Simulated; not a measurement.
Geometry relaxation of C8Cl (part 1 of 3)

The run: geometry relaxation of C8Cl (slab, 9 atoms in the cell). Method and program: DFT PBE+D3(BJ), scalar-relativistic, plane waves, PAW, PAW set soft_1, spin-polarised.

The input holds or restrains some coordinates. Forces given for the steps count only the free coordinates. Figures and captions count atoms from 1; the log counts them from 0 in places.

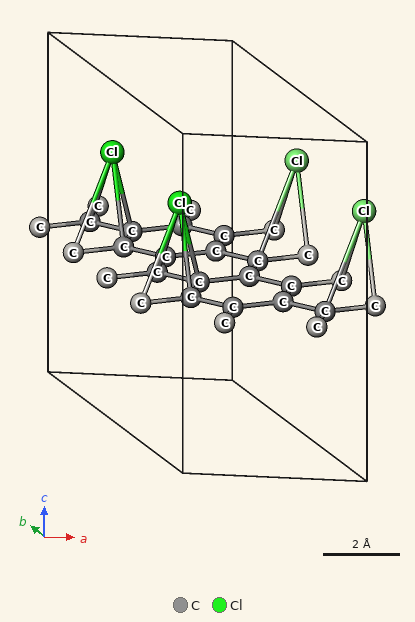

The starting structure (ball-and-stick view of the 1 × 2 repeat of the cell, with the vacuum cut short, seen slightly off an axis; neighbours outside the cell are drawn fainter). An atom can appear more than once, as a periodic image.

## The input
```yaml
crystal:
  lattice:
    - [4.9314011751, 0.0, 0.0]
    - [-2.4657005876, 4.2707186939, 0.0]
    - [0.0, 0.0, 15.5]
  atoms:
    - { symbol: C, position: [0.1666666667, 0.3333333333, 0.2580645161] }
    - { symbol: C, position: [0.1666666667, 0.8333333333, 0.2580645161] }
    - { symbol: C, position: [0.6666666667, 0.3333333333, 0.2580645161] }
    - { symbol: C, position: [0.6666666667, 0.8333333333, 0.2580645161] }
    - { symbol: C, position: [0.3333333333, 0.1666666667, 0.2580645161] }
    - { symbol: C, position: [0.3333333333, 0.6666666667, 0.2580645161] }
    - { symbol: C, position: [0.8333333333, 0.1666666667, 0.2580645161] }
    - { symbol: C, position: [0.8333333333, 0.6666666667, 0.2580645161] }
    - { symbol: Cl, position: [0.1666666667, 0.5, 0.4116129032], spin: 1.0 }
basis:
  ecutwfc: 420
kpoints:
  mp_grid: { grid: [6, 6, 1] }
hamiltonian:
  xc: pbe
  pseudopotentials: { kind: paw, paw: { folder: soft_1 } }
  dispersion: d3bj
scf:
  occupations: { method: gaussian, width: 0.1 }
output:
  forces: true
  eigenvalues: true
  populations: true
magnetization:
  spin_polarized: true
relax:
  adjacent_minimum: "off"
  f_tol: 0.025
  max_steps: 16
  constraints: [{ sites: [0, 1, 2, 3, 4, 5, 6, 7] }, { sites: [8], fix: xy }]
efield:
  axis: 3
  dipole_correction: true
  ramp_width: 0.04
```

Machine: 1 thread of Arm Neoverse V1, 24 GiB of memory available, shared host.

Command:
```bash
dft run input.yaml --threads 1 --pin off --max-ram 3072MiB --backend cpu --events-out ev --progress --plain --runs-dir out
```

## The program's output
```
Engine: dft, aarch64-unknown-linux-gnu
Pseudopotentials: kind: paw
Pseudopotential: C, paw, valence charge 4, recommended cutoff 420 eV (normal), [file]
Pseudopotential: Cl, paw, valence charge 7, recommended cutoff 420 eV (normal), [file]
Functional definition: PBE
  parameter kappa = 0.804
  parameter beta = 0.06672455060314922
  exchange = pbe_x(kappa = kappa, mu = beta*pi^2/3)
  correlation = pbe_c(beta = beta)
Crystal: 9 atoms, lattice volume = 326.440 Å³
Basis set: ecut = 420 eV, 6429 PW (Γ), exchange–correlation on 72×72×216 points (8 copies of the dense FFT grid, shifted against one another)
Bands: 29, of which v1, the nominal top of the filled ones, is band 20 counted from 1 (19 counted from 0)
Symmetry: 2 space group operations
k-points: 13 of 36 (time reversal used)
Non-local potential: C, projectors of the file, l = 0: 2, l = 1: 2, l = 2: 1
Non-local potential: Cl, projectors of the file, l = 0: 2, l = 1: 2, l = 2: 1
PAW form: soft (Blöchl's): semilocal exchange-correlation on the pseudo side does not see the compensation charge
PAW one-centre angular grid: C, 110 points (default); XC on 64 Gauss nodes
PAW one-centre angular grid: Cl, 110 points (default); XC on 64 Gauss nodes
Initial density: superposition of atomic densities (neutral atoms: chi_scale 0, normalization atom)
Starting moments: Σ|m| = 1 μB on 1 of 9 sites
Initial wavefunctions: pseudopotential atomic-orbital guess
Functional: x = pbe(κ = 0.804, μ = 0.2195149727645171), c = pbe(β = 0.06672455060314922)
SCF iter   1: F=—  HF=-3090.747816 eV  |F-HF|=—  |Δ(HF+E_count)|=         —  Δρ=3.11e-2 (↑3.01e-2 ↓3.11e-2)  dr2=1.12e1  dr2_m=6.58e-2  M=0.958 μB ∫|m|=0.972 μB  β_m=0.30  ethr=3.10e-3  p=-0.000 e·Å  D=-3.00e-7 V/Å  ΔV_dip=0.00 eV  dr2_dipole=1.50e-2  V_vac-E_F(+/−)=8.05/8.05 eV  ⟨swp⟩=9.6  Hψ=4707  notcnv=0  defer=22
efield: sawtooth ramp at fractional position 0.8148 (placed from the atoms, in the widest stretch of the axis that holds none; the zero of the levels goes with the place), width 0.0400; the density the first Hamiltonian is built on has a dipole p = -0.000 e·Å; the dipole correction subtracts the counter field D = -3.00e-7 V/Å, which shifts the + side's vacuum level by +0.00 eV against the − side's; the planar-averaged density in the ramp window peaks in size at 4.6e-7 e/Å³
preconditioner: auto → LDOS  [metal: Δε(μ)=0.036 eV  Ē_g=15.032 eV  σ=0.100 eV  W_gap=0.20  n_scr=50 (ndim 8)  ℏωp=12.8 eV  f_vac=0.644  D(μ)=2.26/eV (n_scr^D=4)]
spin=Collinear: LDOS preconditioning applied to the charge; magnetization (m = ρ↑ − ρ↓) channel mixes plain (no charge-response kernel on spin).
SCF iter   2: F=—  HF=-3088.128909 eV  |F-HF|=—  |Δ(HF+E_count)|=    2.62e0  Δρ=2.00e-2 (↑1.93e-2 ↓2.00e-2)  dr2=4.41e0  dr2_m=4.57e-2  M=0.889 μB ∫|m|=0.907 μB  β_m=0.30  ethr=3.10e-3  p=-0.143 e·Å  D=-7.95e-2 V/Å  ΔV_dip=1.23 eV  dr2_dipole=1.70e-2  V_vac-E_F(+/−)=7.87/6.64 eV  ⟨swp⟩=2.2  Hψ=1597  notcnv=0  defer=111  κ⁻¹=1.0e0(r=1)
SCF iter   3: F=—  HF=-3086.576317 eV  |F-HF|=—  |Δ(HF+E_count)|=    1.55e0  Δρ=4.86e-3 (↑4.86e-3 ↓3.70e-3)  dr2=1.33e-1  dr2_m=2.85e-2  M=0.888 μB ∫|m|=0.900 μB  β_m=0.30  ethr=3.10e-3  p=-0.351 e·Å  D=-1.94e-1 V/Å  ΔV_dip=3.01 eV  dr2_dipole=2.98e-2  V_vac-E_F(+/−)=7.55/4.53 eV  ⟨swp⟩=4.2  Hψ=1643  notcnv=0  defer=124  κ⁻¹=2.4e-3(r=2)
SCF iter   4: F=—  HF=-3086.590405 eV  |F-HF|=—  |Δ(HF+E_count)|=   1.41e-2  Δρ=3.65e-3 (↑3.65e-3 ↓2.89e-3)  dr2=5.78e-2  dr2_m=1.91e-2  M=0.885 μB ∫|m|=0.899 μB  β_m=0.30  ethr=3.41e-4  p=-0.336 e·Å  D=-1.86e-1 V/Å  ΔV_dip=2.89 eV  dr2_dipole=1.39e-2  V_vac-E_F(+/−)=7.51/4.62 eV  ⟨swp⟩=2.5  Hψ=1208  notcnv=0  defer=120  κ⁻¹=2.4e-3(r=3)
SCF iter   5: F=—  HF=-3086.609443 eV  |F-HF|=—  |Δ(HF+E_count)|=   1.90e-2  Δρ=2.21e-3 (↑2.21e-3 ↓2.18e-3)  dr2=5.41e-3  dr2_m=1.32e-2  M=0.878 μB ∫|m|=0.894 μB  β_m=0.30  ethr=1.48e-4  p=-0.298 e·Å  D=-1.65e-1 V/Å  ΔV_dip=2.56 eV  dr2_dipole=5.43e-4  V_vac-E_F(+/−)=7.43/4.87 eV  ⟨swp⟩=2.4  Hψ=1048  notcnv=0  defer=120  κ⁻¹=2.1e-4(r=4)
SCF iter   6: F=—  HF=-3086.617437 eV  |F-HF|=—  |Δ(HF+E_count)|=   7.99e-3  Δρ=1.68e-3 (↑1.66e-3 ↓1.68e-3)  dr2=9.60e-4  dr2_m=8.10e-3  M=0.876 μB ∫|m|=0.893 μB  β_m=0.30  ethr=1.39e-5  p=-0.297 e·Å  D=-1.65e-1 V/Å  ΔV_dip=2.55 eV  dr2_dipole=2.38e-4  V_vac-E_F(+/−)=7.40/4.85 eV  ⟨swp⟩=2.1  Hψ=1300  notcnv=0  defer=120  κ⁻¹=1.1e-4(r=5)
SCF iter   7: F=—  HF=-3086.622110 eV  |F-HF|=—  |Δ(HF+E_count)|=   4.67e-3  Δρ=1.32e-3 (↑1.24e-3 ↓1.32e-3)  dr2=1.19e-4  dr2_m=4.86e-3  M=0.876 μB ∫|m|=0.894 μB  β_m=0.30  ethr=2.46e-6  p=-0.291 e·Å  D=-1.62e-1 V/Å  ΔV_dip=2.50 eV  dr2_dipole=1.24e-5  V_vac-E_F(+/−)=7.38/4.88 eV  ⟨swp⟩=2.0  Hψ=1316  notcnv=0  defer=123  κ⁻¹=4.9e-6(r=6)
SCF iter   8: F=—  HF=-3086.624607 eV  |F-HF|=—  |Δ(HF+E_count)|=   2.50e-3  Δρ=9.92e-4 (↑9.62e-4 ↓9.92e-4)  dr2=1.53e-5  dr2_m=2.85e-3  M=0.877 μB ∫|m|=0.896 μB  β_m=1.20  ethr=3.05e-7  p=-0.290 e·Å  D=-1.61e-1 V/Å  ΔV_dip=2.49 eV  dr2_dipole=1.02e-6  V_vac-E_F(+/−)=7.37/4.88 eV  ⟨swp⟩=2.6  Hψ=1408  notcnv=0  defer=123
Mixer restart at iter 8: flushing history
spin-set hold released at iteration 8 (site moments contracting): the magnetisation degrees of freedom join the quasi-Newton model from the next iteration; the mixer history was flushed
SCF iter   9: F=—  HF=-3086.628245 eV  |F-HF|=—  |Δ(HF+E_count)|=   3.64e-3  Δρ=3.01e-4 (↑9.03e-5 ↓3.01e-4)  dr2=1.78e-4  dr2_m=8.66e-5  M=0.880 μB ∫|m|=0.904 μB  β_m=0.31  ethr=3.91e-8  p=-0.290 e·Å  D=-1.61e-1 V/Å  ΔV_dip=2.49 eV  dr2_dipole=1.19e-9  V_vac-E_F(+/−)=7.37/4.88 eV  ⟨swp⟩=22.5  Hψ=6883  notcnv=0
density mixer auto → msr1: a metal under ldos (density of states about μ 0.73 of a free-electron gas's, 50 screened modes)
SCF iter  10: F=—  HF=-3086.628252 eV  |F-HF|=—  |Δ(HF+E_count)|=   6.84e-6  Δρ=2.19e-4 (↑7.25e-5 ↓2.19e-4)  dr2=7.56e-5  dr2_m=5.41e-5  M=0.881 μB ∫|m|=0.905 μB  β_m=0.66  ethr=3.91e-8  p=-0.289 e·Å  D=-1.60e-1 V/Å  ΔV_dip=2.49 eV  dr2_dipole=9.87e-7  V_vac-E_F(+/−)=7.37/4.88 eV  ⟨swp⟩=2.2  Hψ=1110  notcnv=0
SCF iter  11: F=—  HF=-3086.628307 eV  |F-HF|=—  |Δ(HF+E_count)|=   5.53e-5  Δρ=5.41e-5 (↑2.25e-5 ↓5.41e-5)  dr2=2.32e-5  dr2_m=3.56e-6  M=0.882 μB ∫|m|=0.907 μB  β_m=0.83  ethr=3.91e-8  p=-0.289 e·Å  D=-1.60e-1 V/Å  ΔV_dip=2.48 eV  dr2_dipole=4.55e-6  V_vac-E_F(+/−)=7.36/4.88 eV  ⟨swp⟩=2.6  Hψ=1362  notcnv=0
SCF iter  12: F=-3086.628303 eV  HF=-3086.628309 eV  |F-HF|=5.82e-6  |Δ(HF+E_count)|=   1.71e-6  Δρ=1.64e-5 (↑1.64e-5 ↓1.33e-5)  dr2=7.01e-6  dr2_m=2.25e-8  M=0.883 μB ∫|m|=0.908 μB  ethr=3.91e-8  p=-0.288 e·Å  D=-1.60e-1 V/Å  ΔV_dip=2.48 eV  dr2_dipole=9.03e-7  V_vac-E_F(+/−)=7.36/4.88 eV  ⟨swp⟩=10.8  Hψ=3807  notcnv=0
SCF 1 converged in 12 iterations: F = -3086.628303 eV  dr2 = 7.01e-6
  greatest PAW one-centre occupation: 0.919 electrons in one spin orbital (limit 2), on the Cl atom at site 8 (counted from 0), in its partial waves of l = 0
relax step   1: F+E_penalty+E_count = -3086.62830292 eV  Δ(F+E_penalty+E_count) = +0.000e0 eV  max|allowed force component| = 1.202e0 eV/Å  Δτ_max = 0.0000 Å  (12 SCF iters, dr2 threshold 1.56e-5 eV, accepted)
Initial density: handed on by an earlier stage of this run
Starting moments: Σ|m| = 1 μB on 1 of 9 sites; this step starts from the density that it was given
Initial wavefunctions: those handed on with the density
iter 1 solved again at ethr=2.47e-4 eV; its pass at ethr=3.10e-3 eV (dr2=9.65e-2 eV) is discarded
SCF iter   1: F=—  HF=-3086.771060 eV  |F-HF|=—  |Δ(HF+E_count)|=         —  Δρ=5.56e-3 (↑8.45e-4 ↓5.56e-3)  dr2=9.60e-2  dr2_m=2.25e-2  M=0.879 μB ∫|m|=0.902 μB  β_m=1.20  ethr=2.47e-4  p=-0.288 e·Å  D=-1.60e-1 V/Å  ΔV_dip=2.48 eV  dr2_dipole=8.53e-3  V_vac-E_F(+/−)=7.58/5.11 eV  ⟨swp⟩=1.0  Hψ=3129  notcnv=0  defer=118
efield: sawtooth ramp at fractional position 0.8148 (handed on by an earlier solve), width 0.0400; the density the first Hamiltonian is built on has a dipole p = -0.288 e·Å; the dipole correction subtracts the counter field D = -1.60e-1 V/Å, which shifts the + side's vacuum level by +2.48 eV against the − side's; the planar-averaged density in the ramp window peaks in size at 9.8e-7 e/Å³
preconditioner: auto → Resta (q_TF=auto, 1.915 Å⁻¹)  ε∞=1.9  [insulator: Δε(μ)=0.130 eV  Ē_g=13.842 eV  σ=0.100 eV  W_gap=0.63  n_scr=50 (ndim 8)  ℏωp=12.8 eV  f_vac=0.656  D(μ)=1.58/eV (n_scr^D=4)  ε∞_Penn≈1.9  vacuum switching on, ρ_ref=1.4e-2 e/Å³]
spin=Collinear: Resta preconditioning applied to the charge; magnetization (m = ρ↑ − ρ↓) channel mixes plain (no charge-response kernel on spin).
SCF iter   2: F=—  HF=-3086.783716 eV  |F-HF|=—  |Δ(HF+E_count)|=   1.27e-2  Δρ=2.52e-3 (↑1.62e-3 ↓2.52e-3)  dr2=3.64e-2  dr2_m=1.76e-3  M=0.889 μB ∫|m|=0.911 μB  β_m=1.20  ethr=2.46e-4  p=-0.322 e·Å  D=-1.78e-1 V/Å  ΔV_dip=2.76 eV  dr2_dipole=1.58e-3  V_vac-E_F(+/−)=7.66/4.89 eV  ⟨swp⟩=2.0  Hψ=1049  notcnv=0  defer=118  κ⁻¹=1.0e0(r=1)
density mixer auto → broyden: gapped, with many states about μ (density of states about μ 0.90 of a free-electron gas's, 50 screened modes)
SCF iter   3: F=—  HF=-3086.779389 eV  |F-HF|=—  |Δ(HF+E_count)|=   4.33e-3  Δρ=1.47e-3 (↑1.30e-3 ↓1.47e-3)  dr2=1.38e-2  dr2_m=5.56e-5  M=0.889 μB ∫|m|=0.912 μB  β_m=1.20  ethr=9.33e-5  p=-0.310 e·Å  D=-1.72e-1 V/Å  ΔV_dip=2.66 eV  dr2_dipole=9.15e-5  V_vac-E_F(+/−)=7.62/4.96 eV  ⟨swp⟩=1.5  Hψ=1089  notcnv=0  defer=118  κ⁻¹=6.6e-2(r=2)
SCF iter   4: F=—  HF=-3086.776366 eV  |F-HF|=—  |Δ(HF+E_count)|=   3.02e-3  Δρ=5.28e-4 (↑5.28e-4 ↓4.87e-4)  dr2=2.97e-3  dr2_m=2.21e-4  M=0.888 μB ∫|m|=0.911 μB  β_m=1.20  ethr=3.55e-5  p=-0.303 e·Å  D=-1.68e-1 V/Å  ΔV_dip=2.60 eV  dr2_dipole=4.37e-4  V_vac-E_F(+/−)=7.62/5.02 eV  ⟨swp⟩=2.0  Hψ=976  notcnv=0  defer=118  κ⁻¹=9.3e-3(r=3)
SCF iter   5: F=—  HF=-3086.776275 eV  |F-HF|=—  |Δ(HF+E_count)|=   9.15e-5  Δρ=2.80e-4 (↑2.55e-4 ↓2.80e-4)  dr2=5.24e-4  dr2_m=7.92e-6  M=0.888 μB ∫|m|=0.910 μB  β_m=1.20  ethr=7.62e-6  p=-0.311 e·Å  D=-1.72e-1 V/Å  ΔV_dip=2.67 eV  dr2_dipole=3.74e-5  V_vac-E_F(+/−)=7.64/4.96 eV  ⟨swp⟩=2.0  Hψ=1045  notcnv=0  defer=118  κ⁻¹=3.4e-3(r=4)
SCF iter   6: F=—  HF=-3086.776282 eV  |F-HF|=—  |Δ(HF+E_count)|=   7.36e-6  Δρ=1.78e-4 (↑1.46e-4 ↓1.78e-4)  dr2=1.73e-4  dr2_m=4.32e-6  M=0.888 μB ∫|m|=0.909 μB  β_m=1.20  ethr=1.34e-6  p=-0.309 e·Å  D=-1.71e-1 V/Å  ΔV_dip=2.66 eV  dr2_dipole=3.20e-6  V_vac-E_F(+/−)=7.63/4.98 eV  ⟨swp⟩=1.7  Hψ=729  notcnv=0  defer=118  κ⁻¹=5.9e-4(r=5)
SCF iter   7: F=-3086.776269 eV  HF=-3086.776286 eV  |F-HF|=1.64e-5  |Δ(HF+E_count)|=   3.69e-6  Δρ=7.60e-5 (↑7.25e-5 ↓7.60e-5)  dr2=4.44e-5  dr2_m=4.22e-7  M=0.888 μB ∫|m|=0.909 μB  ethr=2.31e-7  p=-0.310 e·Å  D=-1.72e-1 V/Å  ΔV_dip=2.66 eV  dr2_dipole=3.07e-6  V_vac-E_F(+/−)=7.63/4.98 eV  ⟨swp⟩=14.7  Hψ=4903  notcnv=0
SCF 2 converged in 7 iterations: F = -3086.776269 eV  dr2 = 4.44e-5
  greatest PAW one-centre occupation: 0.918 electrons in one spin orbital (limit 2), on the Cl atom at site 8 (counted from 0), in its partial waves of l = 0
relax step   2: F+E_penalty+E_count = -3086.77626942 eV  Δ(F+E_penalty+E_count) = -1.480e-1 eV  max|allowed force component| = 3.992e-1 eV/Å  Δτ_max = 0.1950 Å  (7 SCF iters, dr2 threshold 9.03e-5 eV, accepted)
```

Cost: the PBE+D3(BJ) relaxation behind this (9 atoms in its input) took 2.1 min on one thread of Arm Neoverse V1. The machine was shared, and the program was a development build.
